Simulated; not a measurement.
# NaFe2O4: what a guessed cell relaxes into, part 2 of 4

Where does this trial cell of NaFe2O4 go when cell and atoms are let free?

DFT PBE, scalar-relativistic, plane waves, PAW. The steps go on from the part before.

## (3) Rough relaxation on the coarse mesh

input.yaml

```yaml
crystal:
  lattice:
    - [0.0, 3.55725043, 3.55725043]
    - [3.55725043, 0.0, 3.55725043]
    - [3.55725043, 3.55725043, 0.0]
  atoms:
    - { symbol: Na, position: [0.0, 0.0, 0.0] }
    - { symbol: Fe, position: [0.5, 0.5, 0.5], spin: 4.0 }
    - { symbol: Fe, position: [0.25, 0.25, 0.25], spin: 4.0 }
    - { symbol: O, position: [0.84220469, 0.84220469, 0.84220469] }
    - { symbol: O, position: [0.84220469, 0.84220469, 0.47338592] }
    - { symbol: O, position: [0.84220469, 0.47338592, 0.84220469] }
    - { symbol: O, position: [0.47338592, 0.84220469, 0.84220469] }
basis:
  ecutwfc: 420
kpoints:
  mp_grid: { grid: [4, 4, 4] }
hamiltonian:
  xc: pbe
scf:
  occupations: { method: gaussian, width: 0.1 }
  lower_state_search: "off"
output:
  forces: true
  stress: true
  eigenvalues: true
  populations: true
magnetization:
  spin_polarized: true
relax:
  adjacent_minimum: "off"
  f_tol: 0.04
  max_steps: 70
  cell: { stress_tol: 0.4 }
```

Launch:

```sh
dft run input.yaml --threads 1 --pin off --max-ram 2560MiB --backend cpu --events-out ev --progress --plain --runs-dir out
```

Log:

```text
Warning: RAYON_NUM_THREADS=1 ignored (pool sized by the plan → 1); use --threads N
Engine: dft, x86_64-unknown-linux-gnu
Pseudopotentials: kind: paw
Pseudopotential: Na, paw, valence charge 9, recommended cutoff 420 eV (normal), Na.paw
Pseudopotential: Fe, paw, valence charge 16, recommended cutoff 420 eV (normal), Fe.paw
Pseudopotential: O, paw, valence charge 6, recommended cutoff 420 eV (normal), O.paw
Functional definition: PBE
  parameter kappa = 0.804
  parameter beta = 0.06672455060314922
  exchange = pbe_x(kappa = kappa, mu = beta*pi^2/3)
  correlation = pbe_c(beta = beta)
Crystal: 7 atoms, lattice volume = 90.027 Å³
Basis set: ecut = 420 eV, 1807 PW (Γ), exchange–correlation on 72×72×72 points (8 copies of the dense FFT grid, shifted against one another)
Bands: 44, of which v1, the nominal top of the filled ones, is band 33 counted from 1 (32 counted from 0)
Symmetry: 24 space group operations
Space group: F-43m (ITA 216), of the structure as read, at distance tolerance 4.5e-5 Å
Magnetic group: BNS 216.74 (UNI 1576), of the structure as read, at distance tolerance 4.5e-5 Å
k-points: 8 of 64 (time reversal used)
Non-local potential: Na, projectors of the file, l = 0: 3, l = 1: 2, l = 2: 1
Non-local potential: Fe, projectors of the file, l = 0: 3, l = 1: 2, l = 2: 3, l = 3: 1
Non-local potential: O, projectors of the file, l = 0: 2, l = 1: 2, l = 2: 1
PAW form: soft (Blöchl's): semilocal exchange-correlation on the pseudo side does not see the compensation charge
PAW one-centre angular grid: Na, 110 points (default); XC on 64 Gauss nodes
PAW one-centre angular grid: Fe, 590 points (default); XC on 64 Gauss nodes
PAW one-centre angular grid: O, 110 points (default); XC on 64 Gauss nodes
Initial density: superposition of atomic densities (chi_scale 0.1, normalization cell, long waves kept (reshape's long-wave potential 0.03 eV rms))
Starting moments: Σ|m| = 8 μB on 2 of 7 sites
Initial wavefunctions: pseudopotential atomic-orbital guess
Functional: x = pbe(κ = 0.804, μ = 0.2195149727645171), c = pbe(β = 0.06672455060314922)
SCF iter   1: F=—  HF=-12751.047197 eV  |F-HF|=—  |Δ(HF+E_count)|=         —  Δρ=5.14e-1 (↑1.77e-1 ↓5.14e-1)  dr2=4.90e2  dr2_m=3.69e1  M=0.406 μB ∫|m|=0.488 μB  β_m=0.30  ethr=3.10e-3  ⟨swp⟩=5.9  Hψ=2465  notcnv=0
preconditioner: auto → Kerker (q_TF=auto, 2.584 Å⁻¹)  [metal: Δε(μ)=0.027 eV  Ē_g=13.135 eV  σ=0.100 eV  W_gap=0.15  n_scr=26 (ndim 8)  ℏωp=26.8 eV  f_vac=0.000  D(μ)=2.40/eV (n_scr^D=14)]
spin=Collinear: Kerker preconditioning applied to the charge; magnetization (m = ρ↑ − ρ↓) channel mixes plain (no charge-response kernel on spin).
SCF iter   2: F=—  HF=-12713.567703 eV  |F-HF|=—  |Δ(HF+E_count)|=    3.75e1  Δρ=2.61e-1 (↑2.61e-1 ↓2.12e-1)  dr2=1.98e2  dr2_m=1.39e0  M=8.531 μB ∫|m|=8.531 μB  β_m=0.30  ethr=3.10e-3  ⟨swp⟩=4.1  Hψ=1911  notcnv=0  defer=46
SCF iter   3: F=—  HF=-12698.865873 eV  |F-HF|=—  |Δ(HF+E_count)|=    1.47e1  Δρ=1.63e-1 (↑6.09e-2 ↓1.63e-1)  dr2=5.28e1  dr2_m=4.64e0  M=5.339 μB ∫|m|=5.489 μB  β_m=0.30  ethr=3.10e-3  ⟨swp⟩=3.5  Hψ=1861  notcnv=0  defer=32
Mixer restart at iter 3: flushing history
spin-set hold released at iteration 3 (the charge has settled, or the pull on large starting moments outlasts its swing): the magnetisation degrees of freedom join the quasi-Newton model from the next iteration; the mixer history was flushed
SCF iter   4: F=—  HF=-12704.532974 eV  |F-HF|=—  |Δ(HF+E_count)|=    5.67e0  Δρ=3.34e-1 (↑3.34e-1 ↓2.86e-1)  dr2=3.22e2  dr2_m=1.89e1  M=1.760 μB ∫|m|=1.858 μB  β_m=0.11  ethr=3.10e-3  ⟨swp⟩=3.2  Hψ=1605  notcnv=0  defer=35  recentre
SCF iter   5: F=—  HF=-12697.841247 eV  |F-HF|=—  |Δ(HF+E_count)|=    6.69e0  Δρ=1.22e-1 (↑4.81e-2 ↓1.22e-1)  dr2=3.04e1  dr2_m=1.87e0  M=6.277 μB ∫|m|=6.397 μB  β_m=0.10  ethr=3.10e-3  ⟨swp⟩=3.4  Hψ=1609  notcnv=0  defer=34
SCF iter   6: F=—  HF=-12696.723413 eV  |F-HF|=—  |Δ(HF+E_count)|=    1.12e0  Δρ=4.85e-2 (↑3.49e-2 ↓4.85e-2)  dr2=3.04e0  dr2_m=8.54e-1  M=7.466 μB ∫|m|=7.484 μB  β_m=0.15  ethr=3.10e-3  ⟨swp⟩=2.0  Hψ=1072  notcnv=0  defer=41
SCF iter   7: F=—  HF=-12696.595255 eV  |F-HF|=—  |Δ(HF+E_count)|=   1.28e-1  Δρ=4.19e-2 (↑3.22e-2 ↓4.19e-2)  dr2=1.96e0  dr2_m=6.88e-1  M=7.731 μB ∫|m|=7.741 μB  β_m=0.20  ethr=3.10e-3  ⟨swp⟩=1.9  Hψ=838  notcnv=0  defer=42
SCF iter   8: F=—  HF=-12696.580340 eV  |F-HF|=—  |Δ(HF+E_count)|=   1.49e-2  Δρ=4.04e-2 (↑2.84e-2 ↓4.04e-2)  dr2=1.60e0  dr2_m=5.49e-1  M=8.372 μB ∫|m|=8.378 μB  β_m=0.13  ethr=3.02e-3  ⟨swp⟩=2.0  Hψ=783  notcnv=0  defer=42
SCF iter   9: F=—  HF=-12696.541110 eV  |F-HF|=—  |Δ(HF+E_count)|=   3.92e-2  Δρ=2.37e-2 (↑1.73e-2 ↓2.37e-2)  dr2=1.03e0  dr2_m=2.40e-1  M=8.466 μB ∫|m|=8.507 μB  β_m=0.32  ethr=2.47e-3  ⟨swp⟩=2.0  Hψ=982  notcnv=0  defer=43
SCF iter  10: F=—  HF=-12696.267980 eV  |F-HF|=—  |Δ(HF+E_count)|=   2.73e-1  Δρ=5.60e-2 (↑3.75e-2 ↓5.60e-2)  dr2=5.25e-1  dr2_m=1.66e0  M=9.877 μB ∫|m|=10.035 μB  β_m=0.66  ethr=1.58e-3  ⟨swp⟩=2.4  Hψ=1214  notcnv=0  defer=40  recentre
SCF iter  11: F=—  HF=-12696.618873 eV  |F-HF|=—  |Δ(HF+E_count)|=   3.51e-1  Δρ=5.12e-2 (↑1.69e-2 ↓5.12e-2)  dr2=1.68e0  dr2_m=8.96e-1  M=10.117 μB ∫|m|=10.295 μB  β_m=0.44  ethr=8.07e-4  ⟨swp⟩=2.2  Hψ=1194  notcnv=0  defer=33
SCF iter  12: F=—  HF=-12696.917673 eV  |F-HF|=—  |Δ(HF+E_count)|=   2.99e-1  Δρ=4.08e-2 (↑7.45e-3 ↓4.08e-2)  dr2=2.07e0  dr2_m=3.51e-1  M=11.250 μB ∫|m|=11.497 μB  β_m=0.62  ethr=8.07e-4  ⟨swp⟩=2.1  Hψ=1205  notcnv=0  defer=33
SCF iter  13: F=—  HF=-12696.867561 eV  |F-HF|=—  |Δ(HF+E_count)|=   5.01e-2  Δρ=6.30e-3 (↑1.95e-3 ↓6.30e-3)  dr2=4.16e-2  dr2_m=7.77e-3  M=11.315 μB ∫|m|=11.566 μB  β_m=0.81  ethr=8.07e-4  ⟨swp⟩=2.0  Hψ=873  notcnv=0  defer=33
SCF iter  14: F=—  HF=-12696.877447 eV  |F-HF|=—  |Δ(HF+E_count)|=   9.89e-3  Δρ=4.88e-3 (↑3.21e-3 ↓4.88e-3)  dr2=2.39e-2  dr2_m=9.54e-3  M=11.274 μB ∫|m|=11.503 μB  β_m=0.86  ethr=6.39e-5  ⟨swp⟩=2.1  Hψ=941  notcnv=0  defer=33
SCF iter  15: F=—  HF=-12696.882251 eV  |F-HF|=—  |Δ(HF+E_count)|=   4.80e-3  Δρ=5.84e-3 (↑2.95e-3 ↓5.84e-3)  dr2=3.45e-2  dr2_m=9.74e-3  M=11.353 μB ∫|m|=11.596 μB  β_m=0.93  ethr=3.68e-5  ⟨swp⟩=2.1  Hψ=1064  notcnv=0  defer=33
SCF iter  16: F=—  HF=-12696.883582 eV  |F-HF|=—  |Δ(HF+E_count)|=   1.33e-3  Δρ=4.10e-3 (↑1.20e-3 ↓4.10e-3)  dr2=2.15e-2  dr2_m=3.24e-3  M=11.329 μB ∫|m|=11.565 μB  β_m=0.97  ethr=3.68e-5  ⟨swp⟩=1.0  Hψ=739  notcnv=0  defer=33
SCF iter  17: F=—  HF=-12696.884231 eV  |F-HF|=—  |Δ(HF+E_count)|=   6.49e-4  Δρ=5.14e-3 (↑1.06e-3 ↓5.14e-3)  dr2=3.52e-2  dr2_m=4.36e-3  M=11.332 μB ∫|m|=11.561 μB  β_m=0.62  ethr=3.31e-5  ⟨swp⟩=1.0  Hψ=709  notcnv=0  defer=33
SCF iter  18: F=—  HF=-12696.883003 eV  |F-HF|=—  |Δ(HF+E_count)|=   1.23e-3  Δρ=3.77e-4 (↑1.23e-4 ↓3.77e-4)  dr2=1.15e-4  dr2_m=3.16e-5  M=11.323 μB ∫|m|=11.554 μB  β_m=0.78  ethr=3.31e-5  ⟨swp⟩=1.0  Hψ=726  notcnv=0  defer=33
SCF iter  19: F=—  HF=-12696.883020 eV  |F-HF|=—  |Δ(HF+E_count)|=   1.66e-5  Δρ=2.85e-4 (↑1.53e-4 ↓2.85e-4)  dr2=1.04e-4  dr2_m=2.37e-5  M=11.323 μB ∫|m|=11.555 μB  β_m=0.89  ethr=1.76e-7  ⟨swp⟩=2.4  Hψ=1060  notcnv=0  defer=33
SCF iter  20: F=—  HF=-12696.883031 eV  |F-HF|=—  |Δ(HF+E_count)|=   1.13e-5  Δρ=2.84e-4 (↑7.04e-5 ↓2.84e-4)  dr2=1.07e-4  dr2_m=1.25e-5  M=11.323 μB ∫|m|=11.556 μB  β_m=0.79  ethr=1.60e-7  ⟨swp⟩=2.0  Hψ=936  notcnv=0  defer=33
SCF iter  21: F=—  HF=-12696.883026 eV  |F-HF|=—  |Δ(HF+E_count)|=   5.16e-6  Δρ=5.82e-5 (↑2.72e-5 ↓5.82e-5)  dr2=4.60e-6  dr2_m=6.19e-7  M=11.323 μB ∫|m|=11.556 μB  β_m=0.89  ethr=1.60e-7  ⟨swp⟩=1.7  Hψ=753  notcnv=0  defer=33
SCF iter  22: F=—  HF=-12696.883045 eV  |F-HF|=—  |Δ(HF+E_count)|=   1.86e-5  Δρ=9.31e-5 (↑1.26e-5 ↓9.31e-5)  dr2=1.18e-5  dr2_m=1.42e-6  M=11.323 μB ∫|m|=11.557 μB  β_m=0.89  ethr=7.07e-9  ⟨swp⟩=2.0  Hψ=1031  notcnv=0  defer=33
SCF iter  23: F=—  HF=-12696.883044 eV  |F-HF|=—  |Δ(HF+E_count)|=   3.28e-7  Δρ=1.49e-5 (↑2.79e-6 ↓1.49e-5)  dr2=2.17e-7  dr2_m=5.19e-8  M=11.323 μB ∫|m|=11.556 μB  β_m=0.95  ethr=7.07e-9  ⟨swp⟩=1.0  Hψ=671  notcnv=0  defer=33
SCF iter  24: F=—  HF=-12696.883044 eV  |F-HF|=—  |Δ(HF+E_count)|=   7.95e-9  Δρ=1.39e-5 (↑1.40e-6 ↓1.39e-5)  dr2=2.36e-7  dr2_m=3.57e-8  M=11.323 μB ∫|m|=11.556 μB  β_m=0.91  ethr=1.54e-10  ⟨swp⟩=9.0  Hψ=2385  notcnv=0
SCF iter  25: F=-12696.883044 eV  HF=-12696.883044 eV  |F-HF|=2.93e-10  |Δ(HF+E_count)|=   7.34e-9  Δρ=7.96e-7 (↑4.02e-7 ↓7.96e-7)  dr2=7.19e-10  dr2_m=1.83e-10  M=11.323 μB ∫|m|=11.556 μB  ethr=1.54e-10  ⟨swp⟩=2.0  Hψ=1956  notcnv=0
SCF 1 converged in 25 iterations: F = -12696.883044 eV  dr2 = 7.19e-10
relax step   1: F+E_penalty+E_count = -12696.88304426 eV  Δ(F+E_penalty+E_count) = +0.000e0 eV  max|allowed force component| = 1.656e0 eV/Å  Δτ_max = 0.0000 Å  P = +12.023 GPa  Ω = 90.027 Å³  (25 SCF iters, dr2 threshold 1.00e-7 eV, accepted)
[... from here on, the SCF cycles and remarks between the steps are left out ...]
relax step   2: F+E_penalty+E_count = -12697.43152252 eV  Δ(F+E_penalty+E_count) = -5.485e-1 eV  max|allowed force component| = 7.416e-1 eV/Å  Δτ_max = 0.0311 Å  P = +4.100 GPa  Ω = 96.440 Å³  energy of the carried Pulay correction = -2.156e-2 eV  (13 SCF iters, dr2 threshold 7.00e-7 eV, accepted)
relax step   3: F+E_penalty+E_count = -12697.55550359 eV  Δ(F+E_penalty+E_count) = -1.240e-1 eV  max|allowed force component| = 2.304e-1 eV/Å  Δτ_max = 0.0253 Å  P = +0.265 GPa  Ω = 100.258 Å³  energy of the carried Pulay correction = -3.371e-2 eV  (14 SCF iters, dr2 threshold 7.00e-7 eV, accepted)
relax step   4: F+E_penalty+E_count = -12697.56487063 eV  Δ(F+E_penalty+E_count) = -9.367e-3 eV  max|allowed force component| = 7.303e-2 eV/Å  Δτ_max = 0.0101 Å  P = -0.301 GPa  Ω = 100.766 Å³  energy of the carried Pulay correction = -3.528e-2 eV  (10 SCF iters, dr2 threshold 7.00e-7 eV, accepted)
relax step   5: F+E_penalty+E_count = -12697.56784115 eV  Δ(F+E_penalty+E_count) = -2.971e-3 eV  max|allowed force component| = 3.530e-3 eV/Å  Δτ_max = 0.0051 Å  P = -0.125 GPa  Ω = 100.417 Å³  energy of the carried Pulay correction = -3.420e-2 eV  (11 SCF iters, dr2 threshold 3.33e-7 eV, accepted)
relax step   6: F+E_penalty+E_count = -12697.62913692 eV  Δ(F+E_penalty+E_count) = -6.130e-2 eV  max|allowed force component| = 5.435e-3 eV/Å  Δτ_max = 0.0000 Å  P = +0.826 GPa  Ω = 100.417 Å³  stress off target by 8.26e-1 GPa  SCF on the basis re-selected at this cell (its energy is not comparable with the rows above)  (11 SCF iters)
relax step   7: F+E_penalty+E_count = -12697.62878514 eV  Δ(F+E_penalty+E_count) = +3.518e-4 eV  max|allowed force component| = 2.150e-3 eV/Å  Δτ_max = 0.0007 Å  P = +0.154 GPa  Ω = 101.530 Å³  energy of the carried Pulay correction = -3.716e-3 eV  (9 SCF iters, dr2 threshold 7.00e-7 eV, accepted)
relax step   8: F+E_penalty+E_count = -12697.63259480 eV  Δ(F+E_penalty+E_count) = -3.810e-3 eV  max|allowed force component| = 2.433e-3 eV/Å  Δτ_max = 0.0000 Å  P = +0.170 GPa  Ω = 101.530 Å³  stress off target by 1.70e-1 GPa  SCF on the basis re-selected at this cell (its energy is not comparable with the rows above)  (8 SCF iters)
basis re-selected at this cell: Δ(F+E_penalty+E_count) = -3.810e-3 eV, ΔP = +0.016 GPa vs the last step (what re-selecting the basis moved, of the pressure what is left beyond the Pulay correction that the steps carried, after the strain that the cell walked since its last selection, with what the two solves' SCF thresholds leave and, on support functions, any second-order correction that the steps lacked; it is no measure of the basis error at this ecutwfc). This SCF's stress stands 1.70e-1 GPa from its target on what of the cell is left free (relax.cell.stress_tol is 4.00e-1 GPa) and its largest allowed force component is 2.43e-3 eV/Å (relax.f_tol is 4.00e-2 eV/Å): within both
SCF converged after 8 iterations
Magnetization: 11.4687 μB (38.2344 up, 26.7656 down)
Absolute magnetization: 11.8035 μB (∫|ρ↑−ρ↓|, with the PAW one-centre terms)
Spin contamination: 0.1543 ħ² per cell (⟨S²⟩ above its minimum at these occupations)
Per-site moments (μB) at R_I (Å): [(0.028617891343585285, 0.8044128135772546), (3.423406538517536, 1.249496822583836), (3.3127548214775193, 1.2989917113520952), (1.0900335891305577, 0.8044128135772546), (1.0900335891305581, 0.8044128135772548), (1.0900335891305586, 0.8044128135772548), (1.0900335891305586, 0.8044128135772548)]
Free energy (F): -12697.632595 eV
Harris-Foulkes:  -12697.632595 eV  (|F-HF|=5.02e-10)
Internal energy: -12697.610473 eV  (E = F + TS)
E sigma→0 (E₀):  -12697.621534 eV
Entropy (-TS):   -0.022121 eV (-3.160 meV/atom)
Fermi energy:    5.713945 eV
--- Per-component energies (eV) ---
  E_band       = -1070.566384
  E_kinetic    = 1477.823863
  E_local      = -8337.639473  (includes V_loc(G=0)·N_el)
  E_nonlocal   = 780.136661
  E_hartree    = 3255.634531
  E_xc         = -550.104823
  E_vxc        = -703.335226  (∫ρ·V_xc dr)
  E_paw        = -3638.746615  (= ΣΔE_a)
  E_vpaw       = -798.829440  (= ΣTr[D̂ρ^β])
  E_aug_tail   = 0.010547  (compensation charges beyond the density's cutoff)
  E_ewald      = -5684.725163
  E_smearing   = -0.022121  (= −TS)
  E_closure    = 0.000000  (closes the sum)
  Σ components = -12697.632595   (vs F -12697.632595, Δ=0.00e0)
--- Forces (eV/Å), atoms counted from 1 ---
  atom   1  Na    -0.00000000     0.00000000     0.00000000
  atom   2  Fe     0.00000000    -0.00000000     0.00000000
  atom   3  Fe     0.00000000    -0.00000000     0.00000000
  atom   4  O      0.00243328     0.00243328     0.00243328
  atom   5  O     -0.00243328    -0.00243328     0.00243328
  atom   6  O     -0.00243328     0.00243328    -0.00243328
  atom   7  O      0.00243328    -0.00243328    -0.00243328
  max |Σ_I F_I| component: 1.96e-16 eV/Å
--- Stress (GPa, compression-positive) ---
        0.170275       0.000000       0.000000
        0.000000       0.170275      -0.000000
        0.000000       0.000000       0.170275
  P = ⅓ Tr σ = 0.1703 GPa (1.703 kbar)
--- Band table (eV; the first three rows and the last of 16) ---
  k-point 0 ↑: bands = ["-83.7313", "-83.3829", "-49.7891", "-49.7891", "-49.7891", "-49.4546", "-49.4546", "-49.4546", "-43.6809", "-15.8631", "-15.8631", "-15.8631", "-14.3079", "-11.4534", "-11.4534", "-11.4534", "-0.7381", "0.7823", "0.7823", "0.7823", "1.2966", "1.2966", "2.6948", "2.6948", "2.6948", "2.8113", "2.8113", "3.0817", "3.0817", "3.3032", "3.3032", "3.3032", "3.6671", "4.5238", "4.5238", "4.5238", "4.8255", "4.8255", "4.8255", "10.1198", "10.1198", "10.1198", "10.2588", "13.3922"]
[... 3 lines left out ...]
--- Relaxed structure (6 steps of the walk, 6 accepted, 2 SCFs on fresh bases) ---
  F+E_penalty+E_count = -12697.63259480 eV   max|allowed force component| = 2.433e-3 eV/Å   (the final SCF, on the basis selected at the relaxed cell)
  cell:  # Å, volume = 101.5301 Å³
    - [-2.903414571078412e-33, 3.7027264040806007, 3.7027264040806007]
    - [3.7027264040806007, -2.2040668816170897e-33, 3.7027264040806007]
    - [3.7027264040806007, 3.7027264040806007, -1.659194602656459e-34]
  atoms:
    - { symbol: Na, position: [-5.092125634588652e-17, -5.173764895561761e-17, -5.1850855397500324e-17] }
    - { symbol: Fe, position: [0.49999999999999994, 0.49999999999999994, 0.49999999999999994] }
    - { symbol: Fe, position: [0.24999999999999994, 0.24999999999999994, 0.24999999999999994] }
    - { symbol: O, position: [0.8479652791843565, 0.8479652791843565, 0.8479652791843565] }
    - { symbol: O, position: [0.8479652791843565, 0.8479652791843565, 0.45610416244693053] }
    - { symbol: O, position: [0.8479652791843565, 0.45610416244693053, 0.8479652791843565] }
    - { symbol: O, position: [0.45610416244693053, 0.8479652791843565, 0.8479652791843565] }
--- Löwdin populations: 7 sites ---
  site symbol       q [e]    m [muB]
     0     Na      8.4133    -0.0244
     1     Fe     15.1379     3.4094
     2     Fe     15.2635     3.2885
     3      O      6.4616     1.2277
     4      O      6.4616     1.2277
     5      O      6.4616     1.2277
     6      O      6.4616     1.2277
  spilling = 0.005213 (of n_electrons = 65.000000)
```

It took 66 s on 1 thread of Intel Xeon Platinum 8259CL at 2.50GHz (Skylake/Cascade Lake), shared host; peak memory 0.45 GiB.

Step by step:

```
step  E - E(step 1) (eV/cell)  largest force component (eV/Å)  pressure (GPa)  volume (Å³)
   1                   0.0000                          1.6565           12.02        90.03
   2                  -0.5485                          0.7416            4.10        96.44
   3                  -0.6725                          0.2304            0.27       100.26
   4                  -0.6818                          0.0730           -0.30       100.77
   5                  -0.6848                          0.0035           -0.12       100.42
   6                  -0.7461                          0.0054            0.83       100.42
   7                  -0.7457                          0.0022            0.15       101.53
   8                  -0.7496                          0.0024            0.17       101.53
```

Step 1 is the start. Steps 6, 8 each repeat the geometry before them on a plane-wave basis chosen anew, so the energy can jump there without any move.

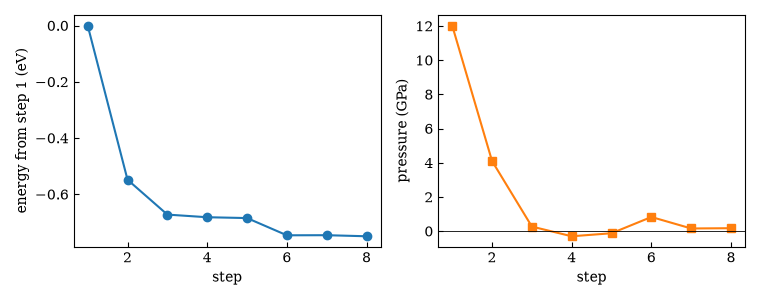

Energy and pressure along the relaxation.

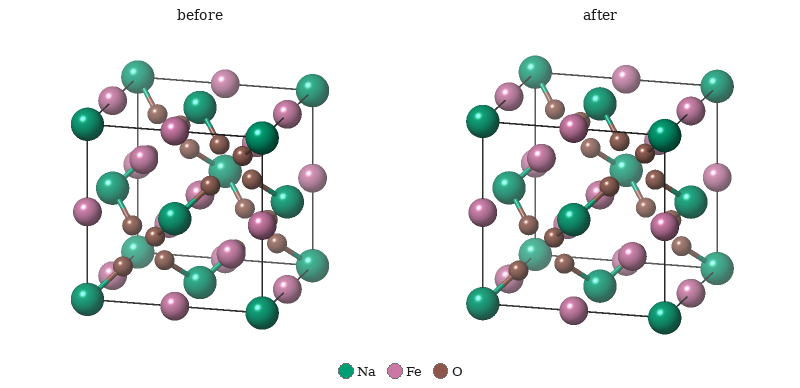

The structure before (left) and after (right) the relaxation, drawn at the same scale.

Lengths and angles in the start's conventional setting:

|  | before | after | change |
| --- | --- | --- | --- |
| a (Å) | 7.115 | 7.405 | +4.1 % |
| b (Å) | 7.115 | 7.405 | +4.1 % |
| c (Å) | 7.115 | 7.405 | +4.1 % |
| volume (Å³/atom) | 12.86 | 14.50 | +12.8 % |
| shortest distance (Å) | 1.855 | 1.950 | +5.1 % |
| space group (0.01 Å) | F-43m | F-43m | same |

The run keeps the 24 symmetry operations of the start, so it could not have lowered the symmetry.

Site by site:

```csv
atom,moment in the atom's sphere (μB),Löwdin electrons
Na1,0.03,8.41
Fe2,3.42,15.14
Fe3,3.31,15.26
O4,1.09,6.46
O5,1.09,6.46
O6,1.09,6.46
O7,1.09,6.46
```

The Löwdin counts miss 0.34 of the 65 electrons, which the atomic orbitals do not span, so they are no charges.

(Part 2 of 4 ends here.)
